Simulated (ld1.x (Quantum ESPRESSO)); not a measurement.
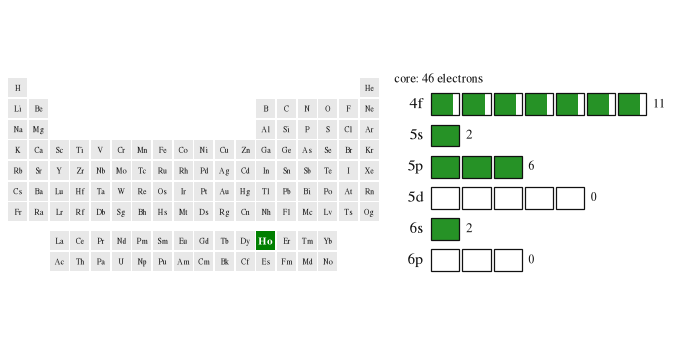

Left, the place of holmium in the periodic table; right, the valence shells of the reference configuration: a box for each of the 2l + 1 orbitals, shaded by the share of the shell that is filled, with the electron count at the right.

## Ho: pseudopotential generation (part 1 of 2)

Holmium (Ho, Z = 67), core [Kr] 4d10, reference valence 4f11 5s2 5p6 5d0 6s2 6p0, valence charge 21. Computed at this level: PAW potential, PBE, scalar-relativistic, made with ld1.x (Quantum ESPRESSO) 7.5.

Input:
```
 &input
   title='Ho', zed=67., rel=1, dft='PBE', iswitch=3,
   config='[Xe] 4f11 5d0 6s2 6p0',
   nld=4, rlderiv=3.10, eminld=-6.0, emaxld=5.0, deld=0.02
 /
 &inputp
   pseudotype=3, lpaw=.true., tm=.true., lloc=-2, rcloc=1.28,
   nlcc=.true., new_core_ps=.true., rcore=0.95,
   which_augfun='BG', rmatch_augfun=0.85,
   file_pseudopw='Ho.UPF', file_wfcaegen='ae.wfc', file_wfcncgen='nc.wfc', file_beta='beta', file_chi='chi', file_wfcusgen='us.wfc'
 /
8
5S  1  0   2.00   0.00  2.40  2.60  0.0
6S  2  0   2.00   0.00  2.40  2.60  0.0
5P  2  1   6.00   0.00  2.00  2.40  0.0
6P  3  1   0.00   0.00  2.00  2.40  0.0
5D  3  2   0.00   0.00  2.65  2.85  0.0
5D  3  2   0.00   5.15  2.65  2.85  0.0
4F  4  3  11.00   0.00  0.95  1.25  0.0
4F  4  3   0.00   0.45  0.95  1.25  0.0
 &test
   configts(1)='4f11 5s2 5p6 5d0 6s2 6p0'
 /
```

Input of the test run:
```
 &input
   title='Ho', zed=67., rel=1, dft='PBE', iswitch=2,
   config='[Xe] 4f11 5d0 6s2 6p0'
 /
 &test
   file_pseudo='Ho.UPF', nconf=8,
   configts(1)='4f11 5s2 5p6 5d0 6s2 6p0',
   configts(2)='4f11 5s2 5p6 5d0 6s1 6p0',
   configts(3)='4f11 5s2 5p6 5d0 6s0 6p0',
   configts(4)='4f10 5s2 5p6 5d0 6s0 6p0',
   configts(5)='4f11 5s2 5p6 5d1 6s1 6p0',
   configts(6)='4f9 5s2 5p6 5d0 6s0 6p0',
   configts(7)='4f10 5s2 5p6 5d1 6s2 6p0',
   configts(8)='4f11 5s2 5p6 5d0 6s1 6p1'
 /
```

Hardware: 1 CPU thread, shared host.

Run as:
```bash
ld1.x < Ho.in > Ho.out
```

Log:
```
     Program LD1 v.7.5
     --------------------------- All-electron run ----------------------------

     Ho
     scalar relativistic calculation

     atomic number is 67.00
     dft =PBE   lsd =0 sic =0 latt =0  beta=0.20 tr2=1.0E-14
     Exchange-correlation= PBE
                           (   1   4   3   4   0   0   0)
     mesh =1265 r(mesh) =  99.01857 a.u. xmin = -7.00 dx = 0.01250
     1 Ry =  13.60569312 eV, c = 137.03599908

     n l     nl                  e(Ry)          e(Ha)          e(eV)
     1 0     1S 1( 2.00)     -4079.2450     -2039.6225    -55500.9551
     2 0     2S 1( 2.00)      -682.3114      -341.1557     -9283.3201
     2 1     2P 1( 6.00)      -604.4129      -302.2064     -8223.4560
     3 0     3S 1( 2.00)      -152.3901       -76.1951     -2073.3734
     3 1     3P 1( 6.00)      -128.5900       -64.2950     -1749.5567
     4 0     4S 1( 2.00)       -30.0998       -15.0499      -409.5280
     4 1     4P 1( 6.00)       -22.2694       -11.1347      -302.9907
     3 2     3D 1(10.00)       -98.4148       -49.2074     -1339.0017
     5 0     5S 1( 2.00)        -3.7025        -1.8513       -50.3753
     5 1     5P 1( 6.00)        -1.9011        -0.9505       -25.8656
     4 2     4D 1(10.00)       -11.6975        -5.8488      -159.1532
     4 3     4F 1(11.00)        -0.2309        -0.1155        -3.1421
     5 2     5D 1( 0.00)        -0.0766        -0.0383        -1.0416
     6 0     6S 1( 2.00)        -0.2784        -0.1392        -3.7880
     6 1     6P 1( 0.00)        -0.0843        -0.0421        -1.1463

     final scf error:  9.4E-15 reached in  24 iterations

     Etot =  -25232.704068 Ry,  -12616.352034 Ha, -343308.428208 eV

     Ekin =   27292.082600 Ry,   13646.041300 Ha,  371327.700541 eV
     Encl =  -61840.447780 Ry,  -30920.223890 Ha, -841382.155079 eV
     Eh   =    9856.161961 Ry,    4928.080980 Ha,  134099.915006 eV
     Exc  =    -540.500848 Ry,    -270.250424 Ha,   -7353.888677 eV

     normalization and overlap integrals

     s(1S/1S) =  1.000000  <r> =   0.0207  <r2> =    0.0006  r(max) =   0.0132
     s(2S/2S) =  1.000000  <r> =   0.0881  <r2> =    0.0092  r(max) =   0.0749
     s(2P/2P) =  1.000000  <r> =   0.0781  <r2> =    0.0074  r(max) =   0.0605
     s(3S/3S) =  1.000000  <r> =   0.2298  <r2> =    0.0604  r(max) =   0.2113
     s(3P/3P) =  1.000000  <r> =   0.2289  <r2> =    0.0607  r(max) =   0.2086
     s(4S/4S) =  1.000000  <r> =   0.5188  <r2> =    0.3038  r(max) =   0.4821
     s(4P/4P) =  1.000000  <r> =   0.5501  <r2> =    0.3443  r(max) =   0.5068
     s(3D/3D) =  1.000000  <r> =   0.2079  <r2> =    0.0507  r(max) =   0.1687
     s(5S/5S) =  1.000000  <r> =   1.2768  <r2> =    1.8375  r(max) =   1.1420
     s(5P/5P) =  1.000000  <r> =   1.5214  <r2> =    2.6430  r(max) =   1.2941
     s(4D/4D) =  1.000000  <r> =   0.5964  <r2> =    0.4131  r(max) =   0.5261
     s(4F/4F) =  1.000001  <r> =   0.8561  <r2> =    1.0316  r(max) =   0.5261
     s(5D/5D) =  1.000000  <r> =   3.5967  <r2> =   16.9538  r(max) =   2.1071
     s(6S/6S) =  1.000000  <r> =   4.0657  <r2> =   18.8738  r(max) =   3.4308
     s(6P/6P) =  1.000000  <r> =   5.9222  <r2> =   40.6555  r(max) =   4.7484

     ------------------------ End of All-electron run ------------------------

     --------------------- Generating PAW atomic setup --------------------

      Generating local potential from pseudized AE potential:
      Matching radius rcloc =   1.2800
      Enforcing V''(0)=0 (lloc=-2)

      Local pseudo, rcloc= 1.278 Estimated cut-off energy=    19.35 Ry

      Computing core charge for nlcc:

       r > 0.96 : true rho core
      Core charge pseudized with two Bessel functions
      Integrated core pseudo-charge :  17.93
      Wfc-us  5S rcutus= 2.574  Estimated cut-off energy=     8.76 Ry
      Wfc-us  6S rcutus= 2.574  Estimated cut-off energy=    17.85 Ry
      Wfc-us  5P rcutus= 2.388  Estimated cut-off energy=    14.90 Ry
      Wfc-us  6P rcutus= 2.388  Estimated cut-off energy=    27.42 Ry
      Wfc-us  5D rcutus= 2.844  Estimated cut-off energy=    13.91 Ry
      Wfc-us  5D rcutus= 2.844  Estimated cut-off energy=    17.34 Ry
      Wfc-us  4F rcutus= 1.246  Estimated cut-off energy=   102.01 Ry
      Wfc-us  4F rcutus= 1.246  Estimated cut-off energy=   111.55 Ry

     Required augmentation: BG   radius:    0.850000
     Message from routine us2paw:
     WARNING: using Bloechl style augmentation functions is not a good idea, as analytical overlap are not implemented in pwscf: use BESSEL or GAUSS instead.
     Message from routine us2paw:
     WARNING: using Bloechl style augmentation functions is not a good idea, as analytical overlap are not implemented in pwscf: use BESSEL or GAUSS instead.
     Message from routine us2paw:
     WARNING: using Bloechl style augmentation functions is not a good idea, as analytical overlap are not implemented in pwscf: use BESSEL or GAUSS instead.
     Message from routine us2paw:
     WARNING: using Bloechl style augmentation functions is not a good idea, as analytical overlap are not implemented in pwscf: use BESSEL or GAUSS instead.
     Message from routine us2paw:
     WARNING: using Bloechl style augmentation functions is not a good idea, as analytical overlap are not implemented in pwscf: use BESSEL or GAUSS instead.
     Message from routine us2paw:
     WARNING: using Bloechl style augmentation functions is not a good idea, as analytical overlap are not implemented in pwscf: use BESSEL or GAUSS instead.
     Message from routine us2paw:
     WARNING: using Bloechl style augmentation functions is not a good idea, as analytical overlap are not implemented in pwscf: use BESSEL or GAUSS instead.
     Message from routine us2paw:
     WARNING: using Bloechl style augmentation functions is not a good idea, as analytical overlap are not implemented in pwscf: use BESSEL or GAUSS instead.
     Message from routine us2paw:
     WARNING: using Bloechl style augmentation functions is not a good idea, as analytical overlap are not implemented in pwscf: use BESSEL or GAUSS instead.
     Message from routine us2paw:
     WARNING: using Bloechl style augmentation functions is not a good idea, as analytical overlap are not implemented in pwscf: use BESSEL or GAUSS instead.
     Message from routine us2paw:
     WARNING: using Bloechl style augmentation functions is not a good idea, as analytical overlap are not implemented in pwscf: use BESSEL or GAUSS instead.
     Message from routine us2paw:
     WARNING: using Bloechl style augmentation functions is not a good idea, as analytical overlap are not implemented in pwscf: use BESSEL or GAUSS instead.
     Message from routine us2paw:
     WARNING: using Bloechl style augmentation functions is not a good idea, as analytical overlap are not implemented in pwscf: use BESSEL or GAUSS instead.
     Message from routine us2paw:
     WARNING: using Bloechl style augmentation functions is not a good idea, as analytical overlap are not implemented in pwscf: use BESSEL or GAUSS instead.
     Message from routine us2paw:
     WARNING: using Bloechl style augmentation functions is not a good idea, as analytical overlap are not implemented in pwscf: use BESSEL or GAUSS instead.
     Message from routine us2paw:
     WARNING: using Bloechl style augmentation functions is not a good idea, as analytical overlap are not implemented in pwscf: use BESSEL or GAUSS instead.
     Message from routine us2paw:
     WARNING: using Bloechl style augmentation functions is not a good idea, as analytical overlap are not implemented in pwscf: use BESSEL or GAUSS instead.
     Message from routine us2paw:
     WARNING: using Bloechl style augmentation functions is not a good idea, as analytical overlap are not implemented in pwscf: use BESSEL or GAUSS instead.
     Message from routine us2paw:
     WARNING: using Bloechl style augmentation functions is not a good idea, as analytical overlap are not implemented in pwscf: use BESSEL or GAUSS instead.
     Message from routine us2paw:
     WARNING: using Bloechl style augmentation functions is not a good idea, as analytical overlap are not implemented in pwscf: use BESSEL or GAUSS instead.
     Message from routine us2paw:
     WARNING: using Bloechl style augmentation functions is not a good idea, as analytical overlap are not implemented in pwscf: use BESSEL or GAUSS instead.
     Message from routine us2paw:
     WARNING: using Bloechl style augmentation functions is not a good idea, as analytical overlap are not implemented in pwscf: use BESSEL or GAUSS instead.
     Message from routine us2paw:
     WARNING: using Bloechl style augmentation functions is not a good idea, as analytical overlap are not implemented in pwscf: use BESSEL or GAUSS instead.
     Message from routine us2paw:
     WARNING: using Bloechl style augmentation functions is not a good idea, as analytical overlap are not implemented in pwscf: use BESSEL or GAUSS instead.
     Message from routine us2paw:
     WARNING: using Bloechl style augmentation functions is not a good idea, as analytical overlap are not implemented in pwscf: use BESSEL or GAUSS instead.
     Message from routine us2paw:
     WARNING: using Bloechl style augmentation functions is not a good idea, as analytical overlap are not implemented in pwscf: use BESSEL or GAUSS instead.
     Message from routine us2paw:
     WARNING: using Bloechl style augmentation functions is not a good idea, as analytical overlap are not implemented in pwscf: use BESSEL or GAUSS instead.
     Message from routine us2paw:
     WARNING: using Bloechl style augmentation functions is not a good idea, as analytical overlap are not implemented in pwscf: use BESSEL or GAUSS instead.
     Message from routine us2paw:
     WARNING: using Bloechl style augmentation functions is not a good idea, as analytical overlap are not implemented in pwscf: use BESSEL or GAUSS instead.
     Gaussians generated with zeta:    45.761246

     Estimated PAW energy = -829.597169 Ryd

     The PAW screened D coefficients
     2.45350     4.70430     0.00000     0.00000     0.00000     0.00000
     0.00000     0.00000
     4.70430     4.31300     0.00000     0.00000     0.00000     0.00000
     0.00000     0.00000
     0.00000     0.00000     0.91875     0.84438     0.00000     0.00000
     0.00000     0.00000
     0.00000     0.00000     0.84438     0.35333     0.00000     0.00000
     0.00000     0.00000
     0.00000     0.00000     0.00000     0.00000     0.04855     0.08641
     0.00000     0.00000
     0.00000     0.00000     0.00000     0.00000     0.08641     0.69738
     0.00000     0.00000
     0.00000     0.00000     0.00000     0.00000     0.00000     0.00000
    -3.36885    -1.76151
     0.00000     0.00000     0.00000     0.00000     0.00000     0.00000
    -1.76151    -0.91123

     The PAW descreened D coefficients (US)
    13.74969   -18.22781     0.00000     0.00000     0.00000     0.00000
     0.00000     0.00000
   -18.22781   -20.35814     0.00000     0.00000     0.00000     0.00000
     0.00000     0.00000
     0.00000     0.00000     8.65548    -5.03625     0.00000     0.00000
     0.00000     0.00000
     0.00000     0.00000    -5.03625    -3.68360     0.00000     0.00000
     0.00000     0.00000
     0.00000     0.00000     0.00000     0.00000     4.26396     8.88947
     0.00000     0.00000
     0.00000     0.00000     0.00000     0.00000     8.88947     5.84451
     0.00000     0.00000
     0.00000     0.00000     0.00000     0.00000     0.00000     0.00000
    26.37582    15.53328
     0.00000     0.00000     0.00000     0.00000     0.00000     0.00000
    15.53328     9.15056

     ------------------- End of pseudopotential generation -------------------

     --------------------------- All-electron run ----------------------------

     Ho
     scalar relativistic calculation

     atomic number is 67.00
     dft = SLA  PW   PBX  PBC   lsd =0 sic =0 latt =0  beta=0.20 tr2=1.0E-14
     Exchange-correlation=  SLA  PW   PBX  PBC
                           (   1   4   3   4   0   0   0)
     mesh =1265 r(mesh) =  99.01857 a.u. xmin = -7.00 dx = 0.01250
     1 Ry =  13.60569312 eV, c = 137.03599908

     n l     nl                  e(Ry)          e(Ha)          e(eV)
     1 0     1S 1( 2.00)     -4079.2450     -2039.6225    -55500.9551
     2 0     2S 1( 2.00)      -682.3114      -341.1557     -9283.3201
     2 1     2P 1( 6.00)      -604.4129      -302.2064     -8223.4560
     3 0     3S 1( 2.00)      -152.3901       -76.1951     -2073.3734
     3 1     3P 1( 6.00)      -128.5900       -64.2950     -1749.5567
     4 0     4S 1( 2.00)       -30.0998       -15.0499      -409.5280
     4 1     4P 1( 6.00)       -22.2694       -11.1347      -302.9907
     3 2     3D 1(10.00)       -98.4148       -49.2074     -1339.0017
     5 0     5S 1( 2.00)        -3.7025        -1.8513       -50.3753
     5 1     5P 1( 6.00)        -1.9011        -0.9505       -25.8656
     4 2     4D 1(10.00)       -11.6975        -5.8488      -159.1532
     4 3     4F 1(11.00)        -0.2309        -0.1155        -3.1421
     5 2     5D 1( 0.00)        -0.0766        -0.0383        -1.0416
     6 0     6S 1( 2.00)        -0.2784        -0.1392        -3.7880
     6 1     6P 1( 0.00)        -0.0843        -0.0421        -1.1463

     final scf error:  9.4E-15 reached in  24 iterations

     Etot =  -25232.704068 Ry,  -12616.352034 Ha, -343308.428208 eV

     Ekin =   27292.082600 Ry,   13646.041300 Ha,  371327.700541 eV
     Encl =  -61840.447780 Ry,  -30920.223890 Ha, -841382.155079 eV
     Eh   =    9856.161961 Ry,    4928.080980 Ha,  134099.915006 eV
     Exc  =    -540.500848 Ry,    -270.250424 Ha,   -7353.888677 eV

     normalization and overlap integrals

     s(1S/1S) =  1.000000  <r> =   0.0207  <r2> =    0.0006  r(max) =   0.0132
     s(2S/2S) =  1.000000  <r> =   0.0881  <r2> =    0.0092  r(max) =   0.0749
     s(2P/2P) =  1.000000  <r> =   0.0781  <r2> =    0.0074  r(max) =   0.0605
     s(3S/3S) =  1.000000  <r> =   0.2298  <r2> =    0.0604  r(max) =   0.2113
     s(3P/3P) =  1.000000  <r> =   0.2289  <r2> =    0.0607  r(max) =   0.2086
     s(4S/4S) =  1.000000  <r> =   0.5188  <r2> =    0.3038  r(max) =   0.4821
     s(4P/4P) =  1.000000  <r> =   0.5501  <r2> =    0.3443  r(max) =   0.5068
     s(3D/3D) =  1.000000  <r> =   0.2079  <r2> =    0.0507  r(max) =   0.1687
     s(5S/5S) =  1.000000  <r> =   1.2768  <r2> =    1.8375  r(max) =   1.1420
     s(5P/5P) =  1.000000  <r> =   1.5214  <r2> =    2.6430  r(max) =   1.2941
     s(4D/4D) =  1.000000  <r> =   0.5964  <r2> =    0.4131  r(max) =   0.5261
     s(4F/4F) =  1.000001  <r> =   0.8561  <r2> =    1.0316  r(max) =   0.5261
     s(5D/5D) =  1.000000  <r> =   3.5967  <r2> =   16.9538  r(max) =   2.1071
     s(6S/6S) =  1.000000  <r> =   4.0657  <r2> =   18.8738  r(max) =   3.4308
     s(6P/6P) =  1.000000  <r> =   5.9222  <r2> =   40.6555  r(max) =   4.7484

     ------------------------ End of All-electron run ------------------------

     Computing logarithmic derivative in   3.08508
     Computing logarithmic derivative in   3.08508
     Computing the partial wave expansion
     R is outside the sphere for l=    0 j= 0.00
     R is outside the sphere for l=    0 j= 0.00
     R is outside the sphere for l=    1 j= 0.00
     R is outside the sphere for l=    1 j= 0.00
     R is outside the sphere for l=    2 j= 0.00
     R is outside the sphere for l=    2 j= 0.00
     R is outside the sphere for l=    3 j= 0.00
     R is outside the sphere for l=    3 j= 0.00

     ---------------------- Testing the pseudopotential ----------------------

     Ho
     scalar relativistic calculation

     atomic number is 67.00   valence charge is 21.00
     dft = SLA  PW   PBX  PBC   lsd =0 sic =0 latt =0  beta=0.20 tr2=1.0E-14
     mesh =1265 r(mesh) =  99.01857 xmin = -7.00 dx = 0.01250

     n l     nl             e AE (Ry)        e PS (Ry)    De AE-PS (Ry)
     4 3     4F   1(11.00)       -0.23094       -0.23117        0.00023
     1 0     5S   1( 2.00)       -3.70252       -3.70270        0.00019
     2 1     5P   1( 6.00)       -1.90109       -1.90125        0.00017
     3 2     5D   1( 0.00)       -0.07655       -0.07664        0.00009
     2 0     6S   1( 2.00)       -0.27842       -0.27846        0.00005
     3 1     6P   1( 0.00)       -0.08425       -0.08430        0.00004

     eps = 1.2E-15  iter = 16

     Etot =  -25232.704068 Ry,  -12616.352034 Ha, -343308.428208 eV
     Etotps =  -829.597160 Ry,    -414.798580 Ha,  -11287.244370 eV

     Ekin =     636.406297 Ry,     318.203149 Ha,    8658.748785 eV
     Encl =   -1251.868814 Ry,    -625.934407 Ha,  -17032.542907 eV
     Ehrt =     326.365843 Ry,     163.182921 Ha,    4440.433503 eV
     Ecxc =    -540.500486 Ry,    -270.250243 Ha,   -7353.883751 eV
     (Ecc =     -56.670223 Ry,     -28.335111 Ha,    -771.037658 eV)

     ---------------------- End of pseudopotential test ----------------------
```

Output of the test run (extracts):
```
     ---------------------- Testing the pseudopotential ----------------------

     Ho
     scalar relativistic calculation

     atomic number is 67.00   valence charge is 21.00
     dft =SLA  PW   PBX  PBC   lsd =0 sic =0 latt =0  beta=0.20 tr2=1.0E-14
     mesh =1265 r(mesh) =  99.01857 xmin = -7.00 dx = 0.01250

     n l     nl             e AE (Ry)        e PS (Ry)    De AE-PS (Ry)
     4 3     4F   1(11.00)       -0.23094       -0.23117        0.00023
     1 0     5S   1( 2.00)       -3.70252       -3.70270        0.00019
     2 1     5P   1( 6.00)       -1.90109       -1.90125        0.00017
     3 2     5D   1( 0.00)       -0.07655       -0.07664        0.00009
     2 0     6S   1( 2.00)       -0.27842       -0.27846        0.00005
     3 1     6P   1( 0.00)       -0.08425       -0.08430        0.00004

     eps = 1.1E-15  iter = 16

     Etot =  -25232.704068 Ry,  -12616.352034 Ha, -343308.428208 eV
     Etotps =  -829.597160 Ry,    -414.798580 Ha,  -11287.244370 eV

     Ekin =     636.406297 Ry,     318.203149 Ha,    8658.748785 eV
     Encl =   -1251.868814 Ry,    -625.934407 Ha,  -17032.542907 eV
     Ehrt =     326.365843 Ry,     163.182921 Ha,    4440.433503 eV
     Ecxc =    -540.500486 Ry,    -270.250243 Ha,   -7353.883751 eV
     (Ecc =     -56.670223 Ry,     -28.335111 Ha,    -771.037658 eV)

     ---------------------- End of pseudopotential test ----------------------

     ---------------------- Testing the pseudopotential ----------------------

     Ho
     scalar relativistic calculation

     atomic number is 67.00   valence charge is 21.00
     dft =SLA  PW   PBX  PBC   lsd =0 sic =0 latt =0  beta=0.20 tr2=1.0E-14
     mesh =1265 r(mesh) =  99.01857 xmin = -7.00 dx = 0.01250

     n l     nl             e AE (Ry)        e PS (Ry)    De AE-PS (Ry)
     4 3     4F   1(11.00)       -0.70925       -0.68378       -0.02547  !
     1 0     5S   1( 2.00)       -4.18590       -4.17004       -0.01586  !
     2 1     5P   1( 6.00)       -2.38334       -2.37089       -0.01245  !
     3 2     5D   1( 0.00)       -0.49731       -0.49060       -0.00671  !
     2 0     6S   1( 1.00)       -0.65789       -0.66710        0.00921  !
     3 1     6P   1( 0.00)       -0.40079       -0.40131        0.00053

     eps = 5.0E-15  iter = 40

     Etot =  -25232.240386 Ry,  -12616.120193 Ha, -343302.119494 eV
     Etotps =  -829.130197 Ry,    -414.565099 Ha,  -11280.891023 eV
     dEtot_ae =       0.463682 Ry
     dEtot_ps =       0.466962 Ry,   Delta E=      -0.003280 Ry

     Ekin =     637.245020 Ry,     318.622510 Ha,    8670.160191 eV
     Encl =   -1243.082080 Ry,    -621.541040 Ha,  -16912.993303 eV
     Ehrt =     316.970729 Ry,     158.485365 Ha,    4312.606470 eV
     Ecxc =    -540.263867 Ry,    -270.131934 Ha,   -7350.664381 eV
     (Ecc =     -56.670223 Ry,     -28.335111 Ha,    -771.037658 eV)

     ---------------------- End of pseudopotential test ----------------------
```

(Continued in part 2.) Outcome of the run: generated, but the overlap operator is not positive, so unusable.

Timing: the run behind this took 5.3 s of wall time on one thread (processor not recorded).
